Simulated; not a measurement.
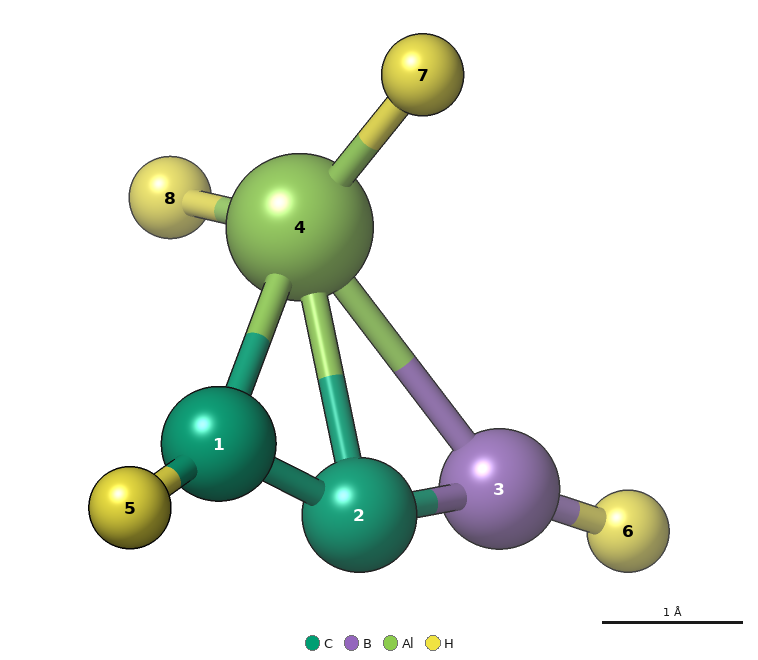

Orthographic view. Distant atoms are faded towards the background colour. The computed structure is the end point of a PBE-D4/def2-SVP optimisation. No frequency run is at hand to confirm it as a minimum.

Give the geometry as a Z-matrix, atoms in numerical order, with these reference atoms: 2 to 1; 3 to 2, 1; 4 to 1, 2, 3; 5 to 1, 2, 3; 6 to 3, 2, 1; 7 to 4, 1, 5; 8 to 4, 7, 1.

```
C  
C    1   1.323
B    2   1.417   1   148.0
Al   1   2.049   2    77.1   3     0.0
H    1   1.101   2   130.0   3  -179.9
H    3   1.195   2   156.5   1   179.9
H    4   1.597   1   113.8   5    78.6
H    4   1.597   7   127.6   1   153.6
```

Cost: the calculation behind this (8 atoms in its input) took 22 s (wall time) on 2 threads of Arm Neoverse V2. The host was shared, and the program was a development build.
